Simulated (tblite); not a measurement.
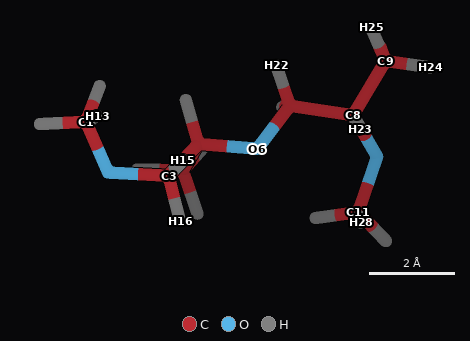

The input geometry (stick view, seen at a tilt; atoms are numbered from 1 in the order of the input).

**Geometry relaxation, with input and output: C8H18O3 (part 1 of 2)**

- system: C8H18O3
- method: GFN2-xTB geometry optimisation, gas phase (tblite 0.8.0)

### The program's output
```
step      E/eV     max force
  0   -1047.27771    1.145
  1   -1047.33852    0.284
  2   -1047.35233    0.245
  3   -1047.36713    0.289
  4   -1047.37772    0.215
  5   -1047.38309    0.147
  6   -1047.38616    0.120
  7   -1047.38875    0.121
  8   -1047.39055    0.114
  9   -1047.39172    0.067
 10   -1047.39269    0.076
 11   -1047.39372    0.071
 12   -1047.39469    0.065
 13   -1047.39543    0.055
 14   -1047.39599    0.046
 15   -1047.39649    0.048
 16   -1047.39692    0.051
 17   -1047.39727    0.039
 18   -1047.39727    0.039
 19   -1047.39743    0.032
 20   -1047.39783    0.030
 21   -1047.39798    0.033
 22   -1047.39849    0.038
 23   -1047.39888    0.046
 24   -1047.39930    0.048
 25   -1047.39966    0.042
 26   -1047.40007    0.044
 27   -1047.40055    0.050
 28   -1047.40108    0.051
 29   -1047.40163    0.058
 30   -1047.40225    0.062
 31   -1047.40302    0.057
 32   -1047.40391    0.064
 33   -1047.40479    0.066
 34   -1047.40558    0.064
 35   -1047.40634    0.059
 36   -1047.40721    0.061
 37   -1047.40810    0.065
 38   -1047.40869    0.043
 39   -1047.40896    0.025
 40   -1047.40909    0.021
 41   -1047.40921    0.024
 42   -1047.40933    0.022
 43   -1047.40947    0.023
 44   -1047.40962    0.029
 45   -1047.40981    0.034
 46   -1047.41002    0.031
 47   -1047.41023    0.030
 48   -1047.41042    0.025
 49   -1047.41058    0.023
 50   -1047.41075    0.028
 51   -1047.41094    0.036
 52   -1047.41116    0.045
 53   -1047.41140    0.039
 54   -1047.41164    0.032
 55   -1047.41187    0.034
 56   -1047.41207    0.038
 57   -1047.41225    0.033
 58   -1047.41243    0.026
 59   -1047.41261    0.026
 60   -1047.41278    0.029
 61   -1047.41295    0.028
 62   -1047.41311    0.022
 63   -1047.41324    0.021
 64   -1047.41336    0.019
 65   -1047.41349    0.024
 66   -1047.41365    0.028
 67   -1047.41381    0.026
 68   -1047.41396    0.023
 69   -1047.41409    0.026
 70   -1047.41422    0.027
 71   -1047.41435    0.030
 72   -1047.41450    0.020
 73   -1047.41458    0.018
 74   -1047.41467    0.017
 75   -1047.41472    0.017
 76   -1047.41476    0.014
 77   -1047.41481    0.011
 78   -1047.41485    0.015
 79   -1047.41490    0.015
 80   -1047.41496    0.015
 81   -1047.41502    0.018
 82   -1047.41510    0.019
 83   -1047.41519    0.021
 84   -1047.41529    0.024
 85   -1047.41539    0.024
 86   -1047.41549    0.021
 87   -1047.41560    0.019
 88   -1047.41569    0.019
 89   -1047.41577    0.018
 90   -1047.41584    0.017
 91   -1047.41592    0.017
 92   -1047.41599    0.019
 93   -1047.41606    0.021
 94   -1047.41614    0.021
 95   -1047.41624    0.019
 96   -1047.41633    0.018
 97   -1047.41640    0.013
 98   -1047.41645    0.013
 99   -1047.41650    0.014
100   -1047.41656    0.018
101   -1047.41661    0.017
102   -1047.41665    0.011
103   -1047.41668    0.010
104   -1047.41671    0.012
105   -1047.41673    0.012
106   -1047.41676    0.009
107   -1047.41677    0.010
108   -1047.41679    0.009
109   -1047.41681    0.009
110   -1047.41682    0.009
111   -1047.41684    0.007
112   -1047.41685    0.007
113   -1047.41686    0.006
114   -1047.41688    0.007
115   -1047.41688    0.006
116   -1047.41689    0.005
117   -1047.41691    0.008
118   -1047.41693    0.009
119   -1047.41695    0.011
120   -1047.41697    0.011
121   -1047.41698    0.009
122   -1047.41700    0.009
123   -1047.41702    0.009
124   -1047.41705    0.010
125   -1047.41707    0.010
126   -1047.41709    0.011
127   -1047.41711    0.013
128   -1047.41715    0.012
129   -1047.41718    0.015
130   -1047.41721    0.016
131   -1047.41724    0.014
132   -1047.41727    0.015
133   -1047.41732    0.020
134   -1047.41738    0.021
135   -1047.41743    0.014
136   -1047.41746    0.010
137   -1047.41748    0.011
138   -1047.41750    0.014
139   -1047.41753    0.014
140   -1047.41757    0.012
141   -1047.41760    0.012
142   -1047.41764    0.012
143   -1047.41767    0.012
144   -1047.41769    0.012
145   -1047.41771    0.010
146   -1047.41772    0.008
147   -1047.41774    0.009
148   -1047.41775    0.008
149   -1047.41777    0.009
150   -1047.41778    0.010
151   -1047.41780    0.009
152   -1047.41782    0.010
153   -1047.41785    0.011
154   -1047.41789    0.015
155   -1047.41794    0.016
156   -1047.41801    0.018
157   -1047.41809    0.020
158   -1047.41819    0.020
159   -1047.41829    0.022
160   -1047.41841    0.021
161   -1047.41851    0.017
162   -1047.41861    0.020
163   -1047.41872    0.023
164   -1047.41885    0.025
165   -1047.41900    0.020
166   -1047.41913    0.023
167   -1047.41923    0.023
168   -1047.41928    0.028
169   -1047.41938    0.022
170   -1047.41945    0.017
171   -1047.41950    0.013
172   -1047.41955    0.015
173   -1047.41959    0.012
174   -1047.41963    0.011
175   -1047.41966    0.010
176   -1047.41968    0.009
177   -1047.41970    0.008
178   -1047.41972    0.008
179   -1047.41974    0.009
180   -1047.41976    0.010
181   -1047.41978    0.010
182   -1047.41980    0.008
183   -1047.41981    0.007
184   -1047.41982    0.008
185   -1047.41984    0.006
186   -1047.41984    0.006
187   -1047.41985    0.005
188   -1047.41986    0.006
189   -1047.41987    0.005
190   -1047.41988    0.004
191   -1047.41988    0.005
192   -1047.41989    0.005
193   -1047.41989    0.004
194   -1047.41989    0.004
```

### Trajectory as extended XYZ (Å, eV, eV/Å), 12 frames, from step=0 to step=194
```
29
Properties=species:S:1:pos:R:3:forces:R:3 step=0 energy=-1047.27771
C    -4.1965    0.4237    0.3925   -0.3380   0.0690   0.2330
O    -3.3880   -0.0772    1.4254    0.7930   0.1850   0.0830
C    -2.0335    0.4048    1.3826   -0.6990   0.3530   0.2050
C    -1.1652   -0.3344    0.3536    0.5740  -0.4620   0.8770
C    -1.0645   -1.8244    0.7334    0.0990  -0.2770  -0.2730
O     0.1283    0.2683    0.3774   -0.0680   0.0060  -0.5010
C     0.8898    0.0433   -0.8207   -0.2360   0.4460   0.9790
C     2.2773    0.7115   -0.6851    0.3480  -0.5330  -0.0030
C     2.8923    0.9017   -2.0697   -0.1860   0.1620  -0.3870
O     3.1980   -0.1055    0.0504   -0.4200   0.4080   0.0560
C     2.8946   -0.2119    1.4288    0.3860   0.0100  -0.0550
H    -3.8509    0.0929   -0.5834    0.0930   0.0960  -0.2590
H    -4.2495    1.5207    0.4425    0.0990  -0.0600  -0.1700
H    -5.2131    0.0379    0.5347    0.2570  -0.0500   0.1530
H    -2.0393    1.4959    1.1800    0.0400  -0.3320  -0.1430
H    -1.6151    0.2936    2.3937   -0.1470  -0.2630  -0.2620
H    -1.6044   -0.2426   -0.6333   -0.1320   0.0940  -0.4320
H    -0.5648   -1.9576    1.6922   -0.1380   0.2230   0.0140
H    -2.0512   -2.2889    0.7809    0.1180   0.2140   0.0060
H    -0.4642   -2.3706   -0.0040   -0.2100   0.1390   0.0470
H     1.0050   -1.0286   -0.9787    0.1690  -0.1190  -0.1360
H     0.3331    0.4831   -1.6516    0.0610   0.0390  -0.2390
H     2.1916    1.6899   -0.1819   -0.2160  -0.1790  -0.0070
H     3.8753    1.3494   -1.9853    0.0800   0.0440   0.1020
H     2.2669    1.5577   -2.6926    0.1720  -0.2430   0.2740
H     3.0106   -0.0563   -2.5765   -0.0930   0.0570   0.1240
H     2.0513   -0.8771    1.5886   -0.2740   0.0410   0.0860
H     2.6997    0.7735    1.8735   -0.1080  -0.1310  -0.1050
H     3.7665   -0.6447    1.9330   -0.0250   0.0630  -0.2680
29
Properties=species:S:1:pos:R:3:forces:R:3 step=17 energy=-1047.39727
C    -4.1827    0.4238    0.3939    0.0030   0.0080   0.0090
O    -3.3490   -0.0640    1.4161    0.0210   0.0210   0.0060
C    -2.0230    0.4041    1.3739    0.0170  -0.0080  -0.0030
C    -1.1428   -0.3472    0.3575   -0.0080  -0.0180  -0.0070
C    -1.0576   -1.8281    0.7294   -0.0110   0.0050   0.0060
O     0.1191    0.2953    0.3590   -0.0130  -0.0160  -0.0070
C     0.8805    0.0502   -0.8033   -0.0060  -0.0190   0.0020
C     2.2635    0.7072   -0.6776   -0.0100   0.0060  -0.0110
C     2.8800    0.9058   -2.0580    0.0120   0.0060  -0.0120
O     3.1765   -0.0842    0.0516   -0.0210   0.0270   0.0120
C     2.8906   -0.2094    1.4229   -0.0020   0.0030   0.0110
H    -3.8564    0.1056   -0.6024    0.0140  -0.0100   0.0150
H    -4.2319    1.5190    0.4165    0.0070   0.0150  -0.0150
H    -5.1722    0.0151    0.5894   -0.0070  -0.0020   0.0050
H    -1.9856    1.4797    1.1510   -0.0240  -0.0240  -0.0030
H    -1.6143    0.2432    2.3745   -0.0030  -0.0030  -0.0020
H    -1.5885   -0.2499   -0.6467   -0.0090   0.0000  -0.0060
H    -0.5758   -1.9341    1.6990   -0.0010   0.0020  -0.0200
H    -2.0644   -2.2322    0.7911    0.0120  -0.0050   0.0120
H    -0.4930   -2.3933   -0.0094   -0.0320   0.0180   0.0120
H     1.0187   -1.0257   -0.9680    0.0250  -0.0260   0.0050
H     0.3557    0.4664   -1.6779    0.0090   0.0010  -0.0020
H     2.1263    1.6768   -0.1702    0.0050  -0.0090   0.0030
H     3.8684    1.3418   -1.9510    0.0120   0.0040  -0.0060
H     2.2629    1.5578   -2.6687    0.0000   0.0120   0.0110
H     2.9806   -0.0598   -2.5463    0.0070   0.0120  -0.0190
H     2.0229   -0.8509    1.6021   -0.0040   0.0170  -0.0040
H     2.6972    0.7700    1.8751    0.0100  -0.0050   0.0050
H     3.7744   -0.6549    1.8772   -0.0020  -0.0120   0.0030
29
Properties=species:S:1:pos:R:3:forces:R:3 step=35 energy=-1047.40634
C    -4.1688    0.4291    0.4071   -0.0010  -0.0050  -0.0140
O    -3.3402   -0.0335    1.4457    0.0230   0.0380  -0.0120
C    -2.0072    0.4092    1.3681    0.0310  -0.0170  -0.0290
C    -1.1584   -0.3646    0.3378    0.0130  -0.0130   0.0070
C    -1.0878   -1.8430    0.7250   -0.0010   0.0080  -0.0140
O     0.1115    0.2632    0.3245   -0.0170   0.0080   0.0320
C     0.8963   -0.0019   -0.8188   -0.0250   0.0100   0.0400
C     2.2555    0.7084   -0.6785   -0.0240  -0.0180  -0.0080
C     2.8811    0.9420   -2.0497    0.0070   0.0060  -0.0040
O     3.1860   -0.0525    0.0629   -0.0100   0.0040  -0.0050
C     2.8853   -0.1895    1.4304   -0.0050   0.0010  -0.0040
H    -3.8489    0.0563   -0.5714    0.0080   0.0180  -0.0220
H    -4.1922    1.5256    0.3815    0.0070  -0.0110  -0.0180
H    -5.1688    0.0515    0.6119    0.0060   0.0000   0.0590
H    -1.9559    1.4821    1.1342   -0.0300  -0.0220  -0.0130
H    -1.5779    0.2540    2.3612   -0.0100  -0.0240  -0.0190
H    -1.6163   -0.2662   -0.6621    0.0180  -0.0090   0.0340
H    -0.5493   -1.9456    1.6650   -0.0170  -0.0040  -0.0210
H    -2.0968   -2.2260    0.8528    0.0070   0.0250   0.0160
H    -0.5836   -2.4330   -0.0369    0.0010   0.0180  -0.0100
H     1.0720   -1.0798   -0.9424    0.0080   0.0410   0.0000
H     0.3757    0.3730   -1.7150    0.0270  -0.0310   0.0140
H     2.0801    1.6735   -0.1727   -0.0200  -0.0520   0.0130
H     3.8733    1.3625   -1.9205    0.0250   0.0100  -0.0050
H     2.2763    1.6263   -2.6368   -0.0140   0.0020   0.0000
H     2.9740   -0.0031   -2.5774    0.0020  -0.0040   0.0000
H     1.9778   -0.7777    1.5885   -0.0140   0.0130   0.0150
H     2.7535    0.7899    1.9052   -0.0040   0.0010  -0.0070
H     3.7339   -0.7022    1.8809    0.0100   0.0050  -0.0250
29
Properties=species:S:1:pos:R:3:forces:R:3 step=52 energy=-1047.41116
C    -4.1682    0.4324    0.4101   -0.0060  -0.0060   0.0030
O    -3.3320   -0.0185    1.4474    0.0150   0.0040  -0.0080
C    -1.9977    0.4118    1.3544    0.0140  -0.0020  -0.0100
C    -1.1570   -0.3698    0.3266   -0.0120  -0.0180  -0.0010
C    -1.1025   -1.8493    0.7091    0.0020  -0.0010   0.0010
O     0.1159    0.2486    0.3235   -0.0330  -0.0060  -0.0300
C     0.9061   -0.0354   -0.8105    0.0000  -0.0070   0.0020
C     2.2504    0.6984   -0.6760    0.0070  -0.0030   0.0240
C     2.8736    0.9662   -2.0419   -0.0050  -0.0090   0.0090
O     3.1857   -0.0587    0.0629    0.0260   0.0040   0.0110
C     2.8908   -0.1755    1.4337    0.0110  -0.0060   0.0050
H    -3.8841    0.0172   -0.5631    0.0060   0.0060   0.0060
H    -4.1604    1.5275    0.3449    0.0050  -0.0120  -0.0080
H    -5.1712    0.0920    0.6596   -0.0120   0.0070   0.0080
H    -1.9442    1.4821    1.1114   -0.0060   0.0010   0.0030
H    -1.5596    0.2570    2.3433   -0.0160   0.0010   0.0020
H    -1.6069   -0.2672   -0.6759   -0.0080   0.0120   0.0180
H    -0.5247   -1.9654    1.6235   -0.0060  -0.0060  -0.0070
H    -2.1138   -2.2060    0.8867    0.0150   0.0080  -0.0110
H    -0.6468   -2.4480   -0.0762   -0.0140   0.0060   0.0050
H     1.1050   -1.1118   -0.9006   -0.0080  -0.0010  -0.0040
H     0.3830    0.2985   -1.7202    0.0110   0.0060   0.0080
H     2.0564    1.6492   -0.1536   -0.0080   0.0150   0.0060
H     3.8624    1.3943   -1.9050   -0.0070   0.0050  -0.0050
H     2.2587    1.6563   -2.6121    0.0020  -0.0080  -0.0010
H     2.9755    0.0335   -2.5895    0.0030  -0.0050  -0.0030
H     1.9602   -0.7227    1.6066    0.0020   0.0140  -0.0050
H     2.8043    0.8123    1.9026    0.0040  -0.0080  -0.0080
H     3.7212   -0.7210    1.8787    0.0180   0.0070  -0.0090
29
Properties=species:S:1:pos:R:3:forces:R:3 step=70 energy=-1047.41422
C    -4.1826    0.4309    0.4150   -0.0110   0.0040  -0.0160
O    -3.3400   -0.0125    1.4506    0.0030   0.0150  -0.0220
C    -2.0053    0.4125    1.3455    0.0080  -0.0020  -0.0040
C    -1.1717   -0.3675    0.3107   -0.0030  -0.0020  -0.0020
C    -1.1273   -1.8516    0.6761   -0.0050   0.0000  -0.0080
O     0.1046    0.2447    0.3176   -0.0070  -0.0130  -0.0110
C     0.9171   -0.0616   -0.7948   -0.0030  -0.0120   0.0020
C     2.2539    0.6891   -0.6590   -0.0050  -0.0030  -0.0010
C     2.8604    0.9734   -2.0288    0.0040   0.0000  -0.0080
O     3.2080   -0.0577    0.0667    0.0040  -0.0020  -0.0040
C     2.9429   -0.1581    1.4442    0.0000   0.0050   0.0050
H    -3.9458   -0.0398   -0.5459    0.0150  -0.0100   0.0130
H    -4.1257    1.5199    0.2958    0.0060  -0.0090   0.0140
H    -5.1943    0.1527    0.7049    0.0010  -0.0040   0.0050
H    -1.9522    1.4833    1.1036    0.0030  -0.0020   0.0030
H    -1.5606    0.2559    2.3309   -0.0070  -0.0030   0.0080
H    -1.6208   -0.2511   -0.6907   -0.0020   0.0160   0.0120
H    -0.5172   -1.9896    1.5664   -0.0110   0.0020  -0.0170
H    -2.1372   -2.1933    0.8877    0.0080   0.0080  -0.0070
H    -0.7149   -2.4471   -0.1351    0.0010  -0.0060   0.0170
H     1.1234   -1.1384   -0.8564    0.0040   0.0000   0.0090
H     0.4095    0.2456   -1.7227   -0.0060   0.0040   0.0240
H     2.0474    1.6327   -0.1283    0.0010   0.0100  -0.0090
H     3.8327    1.4399   -1.9045    0.0150   0.0060   0.0140
H     2.2172    1.6358   -2.5999   -0.0110   0.0060  -0.0060
H     2.9936    0.0419   -2.5715    0.0020  -0.0130  -0.0020
H     1.9999   -0.6758    1.6402    0.0050   0.0010   0.0050
H     2.8955    0.8350    1.9070   -0.0040   0.0060   0.0030
H     3.7692   -0.7212    1.8751   -0.0050  -0.0040  -0.0160
```

Time and hardware: the GFN2-xTB geometry optimisation behind this (29 atoms in its input) took 2.9 s of wall time on one thread of Arm Neoverse N1. The host was shared, so the time is rough.
